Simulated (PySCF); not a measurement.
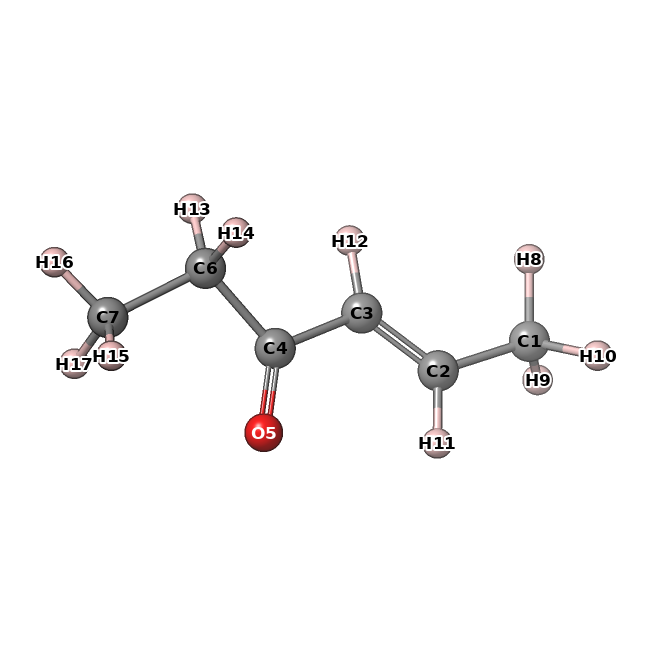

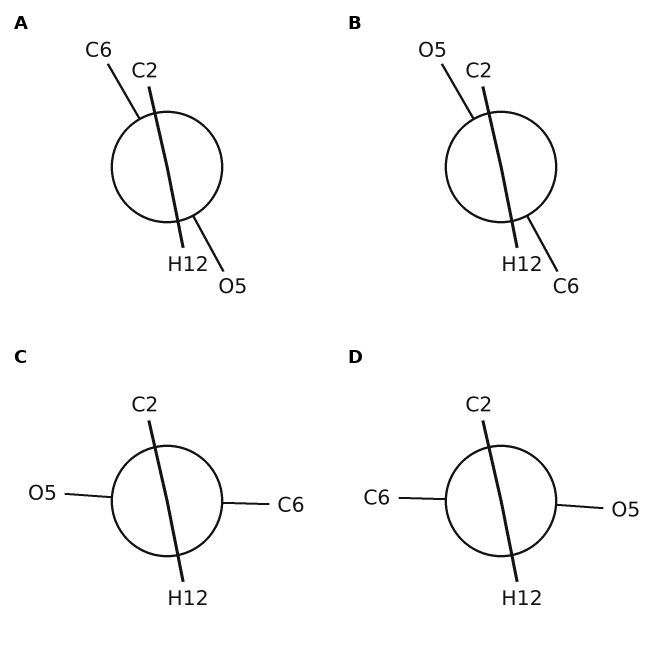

Distant atoms are faded towards the background colour. Bonds that would overlap in a projection are set slightly apart. Geometry: a frame of a GFN2-xTB molecular-dynamics simulation, not a minimum.

### Which Newman projection shows the view along C3–C4, with C3 in front?

B. The torsion angle C2–C3–C4–O5 is −13°, synperiplanar (eclipsed).

Timing: the PBE0/pcSseg-1 NMR shielding run behind this (17 atoms in its input) took 51 s (wall time) on one thread (processor not recorded).
